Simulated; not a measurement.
# YN (model cell, started as CsCl type): a soft mode frozen in

Which phase does YN (model cell, started as CsCl type) fall into along its unstable mode, and how much energy does it gain?

Program: an electronic-structure code. Level of theory: DFT LDA, scalar-relativistic, plane waves, PAW. Results are calculated unless marked as measured.

The structure was built from a prototype and need not be the compound's stable phase.

**1. Set-up**

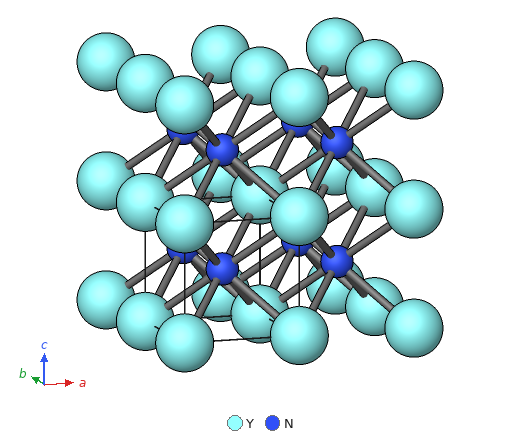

The starting structure, seen slightly off an axis (yttrium teal, nitrogen blue). 2×2×2 cells are drawn. Some periodic images of atoms are drawn too.

As a file:

```cif
data_structure
_symmetry_space_group_name_H-M 'Pm-3m'
_symmetry_Int_Tables_number 221
_cell_length_a 2.9320
_cell_length_b 2.9320
_cell_length_c 2.9320
_cell_angle_alpha 90.000
_cell_angle_beta 90.000
_cell_angle_gamma 90.000
_cell_volume 25.21
loop_
_atom_site_label
_atom_site_type_symbol
_atom_site_symmetry_multiplicity
_atom_site_Wyckoff_symbol
_atom_site_fract_x
_atom_site_fract_y
_atom_site_fract_z
_atom_site_occupancy
Y1 Y 1 a 0.00000 0.00000 0.00000 1
N1 N 1 b 0.50000 0.50000 0.50000 1
```

**2. Phonons on a q mesh**

The cell comes from relaxations at this level that are not shown. Stability and thermal properties need the whole zone. Linear response on a 4×4×4 q mesh gives force constants as far as a supercell of that size would.

The input, input.yaml:

```yaml
crystal:
  lattice:
    - [2.9320316301, 0.0, 0.0]
    - [0.0, 2.9320316301, 0.0]
    - [0.0, 0.0, 2.9320316301]
  atoms:
    - { symbol: "Y", position: [0.0, 0.0, 0.0] }
    - { symbol: "N", position: [0.5, 0.5, 0.5] }
kpoints:
  mp_grid: { grid: [12, 12, 12] }
hamiltonian:
  xc: lda
scf:
  occupations: { method: methfessel_paxton, width: 0.15 }
output:
  eigenvalues: true
phonons:
  method: dfpt
  qmesh: [4, 4, 4]
  temperatures: { t_max: 1000, t_step: 50 }
  qpath:
    path:
      - [[0.0, 0.0, 0.0], [0.0, 0.5, 0.0], [0.5, 0.5, 0.0], [0.0, 0.0, 0.0], [0.5, 0.5, 0.5], [0.0, 0.5, 0.0]]
      - [[0.5, 0.5, 0.5], [0.5, 0.5, 0.0]]
    npoints: 10
```

Command:

```bash
$ dft run input.yaml --threads 4 --pin off --max-ram 7168MiB --backend cpu --events-out ev --progress --plain --runs-dir out
```

Numbers of over 12 decimals in the logs are rounded to 6 here.

The program printed:

```text
Engine: dft, x86_64-unknown-linux-gnu
Pseudopotentials: kind: paw
Pseudopotential: Y, paw, valence charge 11, recommended cutoff 420 eV (normal), Y.paw
Pseudopotential: N, paw, valence charge 5, recommended cutoff 420 eV (normal), N.paw
Functional definition: SPW92
  exchange = slater_x
  correlation = pw_c
Crystal: 2 atoms, lattice volume = 25.206 Å³
Basis set: ecut = 420 eV, 485 PW (Γ), exchange–correlation on 40×40×40 points (8 copies of the dense FFT grid, shifted against one another)
Bands: 12, of which v1, the nominal top of the filled ones, is band 8 counted from 1 (7 counted from 0)
Symmetry: 48 space group operations
k-points: 84 of 1728
Non-local potential: Y, projectors of the file, l = 0: 3, l = 1: 2, l = 2: 2, l = 3: 1
Non-local potential: N, projectors of the file, l = 0: 2, l = 1: 2, l = 2: 1
PAW form: soft (Blöchl's): semilocal exchange-correlation on the pseudo side does not see the compensation charge
PAW frozen core: Y, regenerated for the run's functional, and the local potential with it (the file was generated under x = pbe(κ = 0.804, μ = 0.219515), c = pbe(β = 0.066725))
PAW frozen core: N, regenerated for the run's functional, and the local potential with it (the file was generated under x = pbe(κ = 0.804, μ = 0.219515), c = pbe(β = 0.066725))
PAW one-centre angular grid: Y, 590 points (default); XC on 64 Gauss nodes
PAW one-centre angular grid: N, 110 points (default); XC on 64 Gauss nodes
Initial density: superposition of atomic densities (neutral atoms: chi_scale 0, normalization atom), corrected by the library's trained network
Initial wavefunctions: pseudopotential atomic-orbital guess
Functional: x = slater, c = lda
SCF iter   1: F=—  HF=-4121.465863 eV  |F-HF|=—  |Δ(HF+E_count)|=         —  Δρ=8.30e-3  dr2=9.59e-3  ethr=1.77e-3  ⟨swp⟩=5.0  Hψ=5231  notcnv=0
preconditioner: auto → none  [metal: Δε(μ)=0.030 eV  Ē_g=16.872 eV  σ=0.150 eV  W_gap=0.17  n_scr=6 (ndim 8)  ℏωp=27.7 eV  f_vac=0.000  D(μ)=0.38/eV (n_scr^D=0)  sad-step TF]
SCF iter   2: F=—  HF=-4121.464048 eV  |F-HF|=—  |Δ(HF+E_count)|=   1.82e-3  S|Δr|=    0.00e0  Δρ=4.73e-3  dr2=3.28e-3  ethr=5.99e-5  ⟨swp⟩=1.0  Hψ=1685  notcnv=0
SCF iter   3: F=—  HF=-4121.463344 eV  |F-HF|=—  |Δ(HF+E_count)|=   7.04e-4  S|Δr|=    0.00e0  Δρ=4.95e-4  dr2=6.05e-5  ethr=2.05e-5  ⟨swp⟩=2.1  Hψ=1248  notcnv=0
SCF iter   4: F=—  HF=-4121.463325 eV  |F-HF|=—  |Δ(HF+E_count)|=   1.89e-5  S|Δr|=    0.00e0  Δρ=1.40e-4  dr2=3.77e-6  ethr=3.78e-7  ⟨swp⟩=2.5  Hψ=1696  notcnv=0
SCF iter   5: F=—  HF=-4121.463324 eV  |F-HF|=—  |Δ(HF+E_count)|=   2.08e-7  S|Δr|=    0.00e0  Δρ=2.77e-5  dr2=1.92e-7  ethr=2.36e-8  ⟨swp⟩=2.0  Hψ=1632  notcnv=0
SCF iter   6: F=—  HF=-4121.463325 eV  |F-HF|=—  |Δ(HF+E_count)|=   4.70e-7  S|Δr|=    0.00e0  Δρ=6.53e-6  dr2=1.05e-8  ethr=1.20e-9  ⟨swp⟩=2.4  Hψ=1578  notcnv=0
SCF iter   7: F=—  HF=-4121.463325 eV  |F-HF|=—  |Δ(HF+E_count)|=   2.16e-9  S|Δr|=    0.00e0  Δρ=1.48e-6  dr2=4.75e-10  ethr=6.55e-11  ⟨swp⟩=1.9  Hψ=1153  notcnv=0
SCF iter   8: F=-4121.463325 eV  HF=-4121.463325 eV  |F-HF|=1.82e-12  |Δ(HF+E_count)|=  9.19e-11  S|Δr|=    0.00e0  Δρ=7.17e-8  dr2=9.48e-13  ethr=1.00e-12  ⟨swp⟩=4.2  Hψ=4432  notcnv=0
SCF 1 converged in 8 iterations: F = -4121.463325 eV  dr2 = 9.48e-13
  greatest PAW one-centre occupation: 0.992 electrons in one spin orbital (limit 2), on the Y atom at site 0 (counted from 0), in its partial waves of l = 0
Initial density: read from a saved state, or passed on in memory by an earlier SCF of this step, an earlier step, the calling program or the single point that the run made first
iter 1 solved again at ethr=1.64e-7 eV; its pass at ethr=3.10e-3 eV (dr2=2.62e-5 eV) is discarded
SCF iter   1: F=—  HF=-4121.463326 eV  |F-HF|=—  |Δ(HF+E_count)|=         —  Δρ=4.51e-7  dr2=2.02e-11  ethr=1.64e-7  ⟨swp⟩=2.8  Hψ=7946  notcnv=0
eigensolver tolerance schedule: the retry pair's looser diagonalisation over-reported the residual by 1299952.02 of it (diagonalisation noise at an unbounded share of the residual, at the tolerance the schedule requests for it); recorded, not acted on — ethr = c·dr2/N_el stays at c = 1.0e-1
preconditioner: auto → none  [metal: Δε(μ)=0.005 eV  Ē_g=16.884 eV  σ=0.150 eV  W_gap=0.03  n_scr=6 (ndim 8)  ℏωp=27.7 eV  f_vac=0.000  D(μ)=0.37/eV (n_scr^D=0)]
SCF iter   2: F=—  HF=-4121.463325 eV  |F-HF|=—  |Δ(HF+E_count)|=   9.29e-7  S|Δr|=    0.00e0  Δρ=2.52e-7  dr2=7.15e-12  ethr=1.00e-12  ⟨swp⟩=2.0  Hψ=4447  notcnv=0
SCF iter   3: F=-4121.463325 eV  HF=-4121.463325 eV  |F-HF|=0.00e0  |Δ(HF+E_count)|=    0.00e0  S|Δr|=    0.00e0  Δρ=1.51e-7  dr2=2.36e-12  ethr=1.00e-12  ⟨swp⟩=1.0  Hψ=2352  notcnv=0
SCF 2 converged in 3 iterations: F = -4121.463325 eV  dr2 = 2.36e-12
phonons: the bands overlap, so this run is a metal and interpolates without the dipole-dipole term. If the crystal is really an insulator or semiconductor, its LO-TO splitting is missing
NSCF: frozen V_eff on 84 k-points
NSCF: frozen V_eff on 196 k-points
DFPT response loops at q = (0, 0, 0) (fractional): preconditioner auto → Kerker (q_TF=auto, 2.529 Å⁻¹) (partly filled bands, converged f_vac=0.000); β = 1.00, the filter's whole step (`scf.mixing.beta` (0.50) is not read by the response loops under this deck's `scf.mixing.preconditioner`; to damp them name `kerker` or `kerker_dos`, under which they read `scf.mixing.beta`, and type it under 1.00, their step now; both keys bind the ground state too); Broyden in place of MSR1
NSCF: frozen V_eff on 1176 k-points
DFPT response loops at q = (0, 0, 0.25) (fractional): mixed as the last ones told, above
NSCF: frozen V_eff on 686 k-points
DFPT response loops at q = (0, 0, -0.5) (fractional): mixed as the last ones told, above
NSCF: frozen V_eff on 2016 k-points
DFPT response loops at q = (0, 0.25, 0.25) (fractional): mixed as the last ones told, above
NSCF: frozen V_eff on 1176 k-points
DFPT response loops at q = (0, 0.25, -0.5) (fractional): mixed as the last ones told, above
NSCF: frozen V_eff on 686 k-points
DFPT response loops at q = (0, -0.5, -0.5) (fractional): mixed as the last ones told, above
NSCF: frozen V_eff on 1872 k-points
DFPT response loops at q = (0.25, 0.25, 0.25) (fractional): mixed as the last ones told, above
NSCF: frozen V_eff on 2016 k-points
DFPT response loops at q = (0.25, 0.25, -0.5) (fractional): mixed as the last ones told, above
NSCF: frozen V_eff on 1176 k-points
DFPT response loops at q = (0.25, -0.5, -0.5) (fractional): mixed as the last ones told, above
NSCF: frozen V_eff on 392 k-points
DFPT response loops at q = (-0.5, -0.5, -0.5) (fractional): mixed as the last ones told, above
SCF converged after 8 iterations
Stability not checked: this state was not tested for a lower state beside it, because cold or Methfessel-Paxton smearing, or corrected tetrahedra, fill the levels in a way that the test cannot read (fill_not_monotonic; see scf.lower_state_search)
Free energy (F): -4121.463325 eV
Harris-Foulkes:  -4121.463325 eV  (|F-HF|=1.82e-12)
Internal energy: -4121.463272 eV  (E = F + TS)
E sigma→0 (E₀):  -4121.463312 eV
Entropy (-TS):   -0.000053 eV (-0.027 meV/atom)
Fermi energy:    14.724439 eV
--- Per-component energies (eV) ---
  E_band       = -17.701175
  E_kinetic    = 439.657158
  E_local      = -500.826042  (includes V_loc(G=0)·N_el)
  E_nonlocal   = 100.569035
  E_hartree    = 148.808817
  E_xc         = -234.220980
  E_vxc        = -278.526779  (∫ρ·V_xc dr)
  E_paw        = -2842.036863  (= ΣΔE_a)
  E_vpaw       = -76.192249  (= ΣTr[D̂ρ^β])
  E_aug_tail   = 0.000090  (compensation charges beyond the density's cutoff)
  E_ewald      = -1233.824115
  E_core_change = 0.409630  (= ΣΔE_core)
  E_smearing   = -0.000053  (= −TS)
  E_closure    = -0.000000  (closes the sum)
  Σ components = -4121.463325   (vs F -4121.463325, Δ=0.00e0)
--- Band table (eV; the first three rows and the last of 84) ---
  k-point 0: bands = [... 4 lower, 1.0711, 13.9034, 13.9034, 14.8219, 14.8219, 14.8219, 20.4088, 22.1621]
  k-point 1: bands = [... 4 lower, 1.2081, 13.5485, 13.9680, 14.7242, 14.7242, 15.1345, 20.7595, 22.1579]
  k-point 2: bands = [... 4 lower, 1.5707, 12.6574, 14.1523, 14.4586, 14.4586, 16.0851, 21.5890, 22.1733]
  k-point 83: bands = [... 4 lower, 3.4789, 9.6366, 9.6366, 9.6366, 23.0535, 23.0535, 23.0535, 25.0319]
--- Phonons (Γ-DFPT): 2 representative perturbations + reference (Σ response iterations 5) ---
  ASR residual: 7.026e-5 → 0.000e0 eV/Å²; symmetrization residual: 9.933e-7 eV/Å²
  ASR residual per site (eV/Å²): 7.03e-5 2.49e-5
  Γ frequencies (cm⁻¹): -213.59 -213.59 -213.59 0.00 0.00 0.00
--- Phonons (arbitrary-q DFPT): 10 irreducible q on the 4×4×4 mesh ---
  q = [0.0000, 0.0000, 0.0000] (star 1, of the zone-centre solve; hermiticity 9.79e-7, symmetrization 1.01e-12): -213.59 -213.59 -213.59 -0.00 0.00 0.00
  q = [0.0000, 0.0000, 0.2500] (star 6, 4 solved perturbations in 1848 linear systems a pass and spin channel, the states on 588 of 1728 k-point pairs; hermiticity 1.31e-7, symmetrization 4.21e-14): -158.02 -158.02 60.10 60.10 196.07 452.44
  q = [0.0000, 0.0000, -0.5000] (star 3, 4 solved perturbations in 1078 linear systems a pass and spin channel, the states on 343 of 1728 k-point pairs; hermiticity 8.00e-9, symmetrization 2.13e-9): -153.92 -153.92 182.40 182.40 275.18 551.55
  q = [0.0000, 0.2500, 0.2500] (star 12, 4 solved perturbations in 3108 linear systems a pass and spin channel, the states on 1008 of 1728 k-point pairs; hermiticity 1.14e-7, symmetrization 5.69e-14): -145.81 -84.38 162.82 167.05 341.94 470.47
  q = [0.0000, 0.2500, -0.5000] (star 12, 6 solved perturbations on 588 of 1728 k-point pairs; hermiticity 9.40e-8, symmetrization 1.76e-9): -162.99 -124.14 138.92 244.44 369.62 502.76
  q = [0.0000, -0.5000, -0.5000] (star 3, 4 solved perturbations in 1078 linear systems a pass and spin channel, the states on 343 of 1728 k-point pairs; hermiticity 4.32e-8, symmetrization 1.28e-11): -271.34 -171.66 232.73 232.73 436.40 436.40
  q = [0.2500, 0.2500, 0.2500] (star 8, 2 solved perturbations on 936 of 1728 k-point pairs; hermiticity 7.03e-8, symmetrization 7.17e-14): 131.48 144.67 144.67 363.50 363.50 432.28
  q = [0.2500, 0.2500, -0.5000] (star 12, 4 solved perturbations in 3108 linear systems a pass and spin channel, the states on 1008 of 1728 k-point pairs; hermiticity 6.16e-8, symmetrization 1.84e-8): 117.90 124.03 224.96 327.40 384.61 475.93
  q = [0.2500, -0.5000, -0.5000] (star 6, 4 solved perturbations in 1848 linear systems a pass and spin channel, the states on 588 of 1728 k-point pairs; hermiticity 2.62e-8, symmetrization 1.20e-8): 100.24 216.86 216.86 339.90 445.55 445.55
  q = [-0.5000, -0.5000, -0.5000] (star 1, 2 solved perturbations on 196 of 1728 k-point pairs; hermiticity 1.03e-9, symmetrization 5.13e-10): 201.99 201.99 201.99 458.18 458.18 458.18
  sum rule: each row above includes the acoustic sum rule's correction from the zone centre's row sums; it moved no ω² by more than (0.70 cm⁻¹)²
  mesh force constants: q→R imaginary residual 6.56e-19; ASR residual 7.026e-5 → 0.000e0 eV/Å²; symmetrization residual 7.994e-15 eV/Å²
  interpolated dispersion: 62 rows × 6 modes
  density of states and harmonic sums: on the 24×24×24 q-mesh, interpolated from the force constants of a 4×4×4 supercell (no non-analytic term)
  largest difference from the sums on the solved wave vectors: F 9.07e-3 eV, S 8.95e-6 and C_V 2.43e-6 eV/K
  zero-point energy: 0.082490 eV/cell   skipped modes (ω ≤ 0): 589, of them read as no rigid motion or as one in doubt: 586 (1.219e0 modes/cell left out, lowest -271.34 cm⁻¹)   left out of the sums: 2.03e-1 of the cell's modes: C_V's classical limit lies that fraction below 3 k_B per atom; for a crystal, a wire or a layer, F and S can be off by more, and a phonons.interpolated_qmesh denser along its periods is the remedy for the sampling
```

It took 1.7 min on 4 threads of Intel Xeon Platinum 8259CL at 2.50GHz (Skylake/Cascade Lake), shared host; peak memory 1.1 GiB; 6.3 min of CPU time.

Numbers from this step:

```
volume per atom                                         : 12.60 Å³
gap on the k-mesh                                       : 0 eV
sum-rule residual before enforcement                    : 7.03e-5 eV/Å²
lowest frequency on the path                            : -271.3 cm⁻¹
point group                                             : m-3m
highest frequency on the path or at a solved wavevector : 551.5 cm⁻¹
highest optical mode at the zone centre (no LO-TO term) : -213.6 cm⁻¹
lowest optical zone-centre mode                         : -213.6 cm⁻¹
lowest mode on the q mesh (acoustic modes at Γ apart)   : -271.3 cm⁻¹
```

Frequencies (cm⁻¹) solved at each irreducible wavevector; negative means imaginary. Frequencies by wavevector, by row:

| q in reciprocal lattice units | star | mode 1 | mode 2 | mode 3 | mode 4 | mode 5 | mode 6 |
| --- | --- | --- | --- | --- | --- | --- | --- |
| 0 0 0 | 1 | -213.6 | -213.6 | -213.6 | 0 | 0 | 0 |
| 0 0 0.25 | 6 | -158 | -158 | 60.1 | 60.1 | 196.1 | 452.4 |
| 0 0 -0.5 | 3 | -153.9 | -153.9 | 182.4 | 182.4 | 275.2 | 551.5 |
| 0 0.25 0.25 | 12 | -145.8 | -84.4 | 162.8 | 167.1 | 341.9 | 470.5 |
| 0 0.25 -0.5 | 12 | -163 | -124.1 | 138.9 | 244.4 | 369.6 | 502.8 |
| 0 -0.5 -0.5 | 3 | -271.3 | -171.7 | 232.7 | 232.7 | 436.4 | 436.4 |
| 0.25 0.25 0.25 | 8 | 131.5 | 144.7 | 144.7 | 363.5 | 363.5 | 432.3 |
| 0.25 0.25 -0.5 | 12 | 117.9 | 124 | 225 | 327.4 | 384.6 | 475.9 |
| 0.25 -0.5 -0.5 | 6 | 100.2 | 216.9 | 216.9 | 339.9 | 445.6 | 445.6 |
| -0.5 -0.5 -0.5 | 1 | 202 | 202 | 202 | 458.2 | 458.2 | 458.2 |

Interpolated from a 4×4×4 q mesh. Phonon branches along the path, in cm⁻¹:

```csv
point,branch 1,branch 2,branch 3,branch 4,branch 5,branch 6
Γ,-214,-214,-214,0,0,0
X,-154,-154,182,182,275,552
M,-271,-172,233,233,436,436
Γ,-214,-214,-214,0,0,0
R,202,202,202,458,458,458
X,-154,-154,182,182,275,552
jump to R,202,202,202,458,458,458
M,-271,-172,233,233,436,436
```

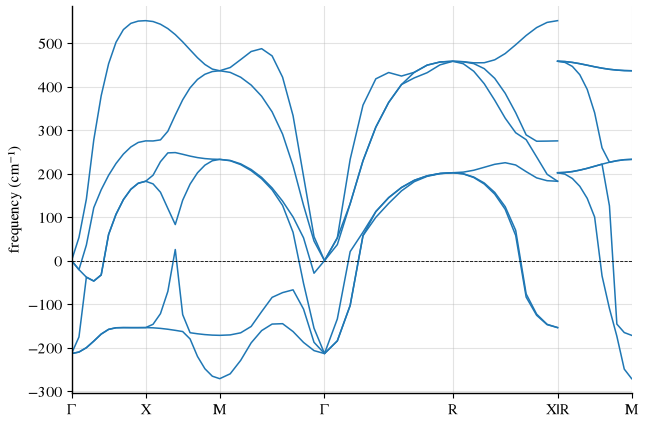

Phonon branches along the path.

Symmetry leaves 10 wavevectors to solve. The lowest mode among them, the acoustic zeros apart, lies at q = (0, -0.5, -0.5) and is imaginary, 271.3i cm⁻¹, so the energy falls along it.

**3. The mode frozen in, largest atomic shift 0 Å**

The mode followed lies at Γ with frequency 213.6i cm⁻¹ and is 3-fold degenerate, one of the unstable modes though not the softest. At small amplitude the distorted cell has space group no. 38 by a symmetry search on the positions. The undistorted cell that holds it gives the zero of energy on the same k mesh.

input.yaml, the sections that differ from step 2:

```yaml
output:
  forces: true
  stress: true
  eigenvalues: true
# crystal, kpoints, hamiltonian, scf: as in step 2
# phonons: removed
```

The program printed:

```text
[...]
Crystal: 2 atoms, lattice volume = 25.206 Å³
Basis set: ecut = 420 eV, 485 PW (Γ)
Bands: 12, of which v1, the nominal top of the filled ones, is band 8 counted from 1 (7 counted from 0)
Symmetry: 48 space group operations
[...]
k-points: 84 of 1728
[...]
--- Band table (eV; the first three rows and the last of 84) ---
  k-point 0: bands = [... 4 lower, 1.0712, 13.9034, 13.9034, 14.8219, 14.8219, 14.8219, 20.4088, 22.1620]
  k-point 1: bands = [... 4 lower, 1.2081, 13.5485, 13.9680, 14.7243, 14.7243, 15.1346, 20.7596, 22.1578]
  k-point 2: bands = [... 4 lower, 1.5708, 12.6574, 14.1523, 14.4586, 14.4586, 16.0851, 21.5891, 22.1733]
  k-point 83: bands = [... 4 lower, 3.4789, 9.6367, 9.6367, 9.6367, 23.0536, 23.0536, 23.0536, 25.0319]
[key lines of the parts left out:]
SCF converged after 6 iterations
Free energy (F): -4121.463324 eV
Fermi energy:    14.724462 eV
P = ⅓ Tr σ = 0.0010 GPa (0.010 kbar)
```

The job ended after 0.59 s (4 threads; peak memory 0.36 GiB; 1.5 s of CPU time).

This step gave:

```
pressure                         : 9.66e-4 GPa
energy from the undistorted cell : 0 meV/atom
```

The run ends at a pressure of 0.00 GPa.

**4. The mode frozen in, largest atomic shift 0.22 Å**

The atoms are moved along the unstable eigenvector, the largest shift by 0.22 Å, with the cell fixed.

input.yaml, the sections that differ from step 3:

```yaml
crystal:
  lattice:
    - [2.9320316301, 0.0, 0.0]
    - [0.0, 2.9320316301, 0.0]
    - [0.0, 0.0, 2.9320316301]
  atoms:
    - { symbol: "Y", position: [0.0, -0.0083589914, -0.0083589914] }
    - { symbol: "N", position: [0.5, 0.5530565531, 0.5530565531] }
# kpoints, hamiltonian, scf, output: as in step 3
```

The program printed:

```text
[...]
Crystal: 2 atoms, lattice volume = 25.206 Å³
Basis set: ecut = 420 eV, 485 PW (Γ)
Bands: 12, of which v1, the nominal top of the filled ones, is band 8 counted from 1 (7 counted from 0)
Symmetry: 4 space group operations
[...]
k-points: 301 of 1728 (time reversal used)
[...]
--- Band table (eV; the first three rows and the last of 301) ---
  k-point 0: bands = [... 4 lower, 1.1085, 12.9854, 13.4345, 14.7084, 15.3274, 15.9171, 20.2141, 22.2365]
  k-point 1: bands = [... 4 lower, 1.2432, 12.8963, 13.4272, 14.6117, 15.3099, 15.9400, 20.5728, 22.1069]
  k-point 2: bands = [... 4 lower, 1.5987, 12.3668, 13.4907, 14.3480, 15.2176, 16.4527, 21.3886, 22.0289]
  k-point 300: bands = [... 4 lower, 3.2587, 9.6103, 9.7124, 9.9273, 22.4028, 22.5844, 23.0705, 25.0676]
[key lines of the parts left out:]
SCF converged after 5 iterations
Free energy (F): -4121.497648 eV
Fermi energy:    14.877593 eV
P = ⅓ Tr σ = 3.3081 GPa (33.081 kbar)
```

It took 1.9 s on 4 threads; peak memory 0.47 GiB.

Numbers from this step:

| Quantity | Value |
| --- | --- |
| pressure | 3.308 GPa |
| gap on the k-mesh | 0.1992 eV |
| energy from the undistorted cell | -17.22 meV/atom |

The energy, extrapolated to zero smearing, is -17.22 meV/atom against the undistorted cell.

The run ends at a pressure of 3.31 GPa, with forces up to 0.081 eV/Å.

**5. Energy along the mode, all amplitudes (two of the runs are shown above)**

An imaginary frequency means negative curvature, so the energy should fall and then rise again as anharmonic terms take over.

This step gave:

- depth at the lowest point sampled: 17.22 meV/atom
- largest atomic shift at that point: 0.22 Å

Table of energy from the parent by largest atomic shift:

```csv
largest atomic shift (Å),energy from the parent (meV/atom)
0.000,0
0.040,-1.02
0.080,-3.81
0.140,-9.99
0.220,-17.2
0.320,-10.5
0.450,55.3
```

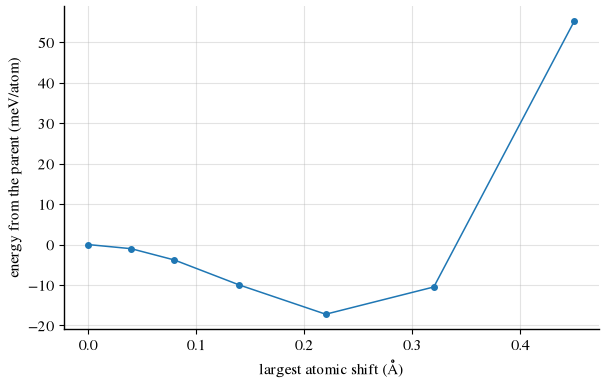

Energy from the parent against largest atomic shift.

Displacement at unit largest shift by atom:

```csv
atom,x (Å),y (Å),z (Å),size
Y1,0.000,-0.111,-0.111,0.157
N2,0.000,0.707,0.707,1.000
```

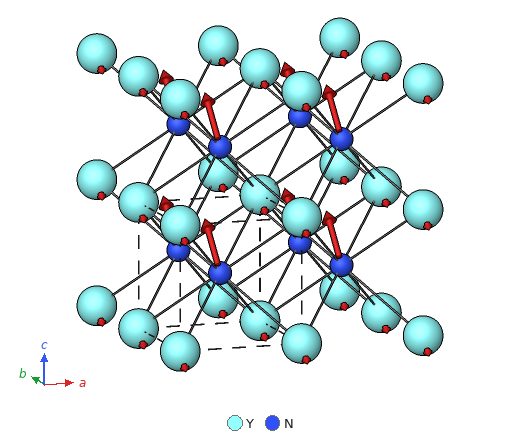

Displacement at unit largest shift as arrows, the longest 1.000 Å. 2×2×2 cells are drawn. Some periodic images of atoms are drawn too.

The lowest of the steps tried is at 0.22 Å, 17.2 meV/atom below the parent; the bottom of the well need not coincide with a step.

(Continued in part 2 of 3.)

[Logs are printed without paths, hosts, clocks, repeated set-up lines and the standing remarks that a program may print on its own settings, such as how far it seeks lower states.]

[Hosts, paths, dates, database ids (printed as entryN), source tags and the programs' standing remarks are cut or masked in the printed files.]
